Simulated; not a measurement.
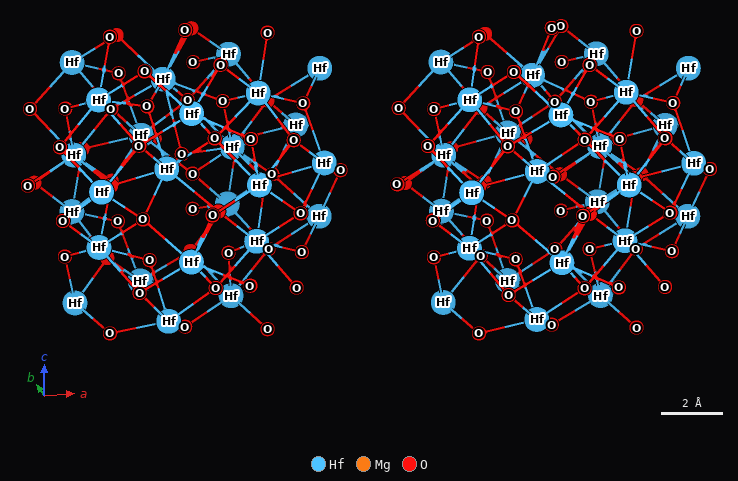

Two geometries of a defect cell of composition Hf$_{30}$MgO$_{64}$, drawn at one scale. One is the start of a relaxation, the other its converged end. Style: ball-and-stick. Shown: the atoms within 5.8 Å of the atom that moves most (axes of the cell of the calculation (origin shifted)), slightly off an axis.

Computed with DFT, PBEsol, PAW, plane waves. (plane-wave cutoff 420 eV; k-point mesh 1 × 1 × 1; mesh shifted by (0.25, 0.25, 0.25); collinear spin; atoms relaxed in a fixed cell; force threshold 0.03 eV/Å; at most 80 steps)

> Which of the two is the end point?

The left one is the relaxed one. The largest move is that of an O atom, 0.75 Å roughly along [0 1 3]. By element the largest moves are O 0.75 Å, Hf 0.14 Å, Mg 0.09 Å. The cell doesn't change. Near-neighbour distances that change, for instance: Hf–O 3.403 → 2.541 Å, Hf–O 2.279 → 2.079 Å, Hf–O 2.288 → 2.143 Å, Hf–O 2.083 → 2.217 Å. New bonds form: Hf–O (3.40 → 2.54 Å). Among the angles between lasting bonds that change: Hf–O–Hf 124.0° → 137.9°, Hf–O–Hf 130.9° → 140.8°, Hf–O–Hf 126.3° → 135.6°. After 8 geometry steps the energy has fallen by 2.668 eV per cell of the calculation. Largest force component: 2.3 eV/Å at the start, 0.021 eV/Å at the end.

Run time: the PBEsol relaxation behind this (95 atoms in its input) needed 17 s on one NVIDIA GB200 GPU, with 8 threads of Arm Neoverse V2. The command was `dft run in.yaml --threads 8 --pin off --max-ram 118750MiB --runs-dir r --events-out ev --progress --plain --backend cuda --devices 0, --max-vram 170GiB`. The host was shared, and the program was a development build.
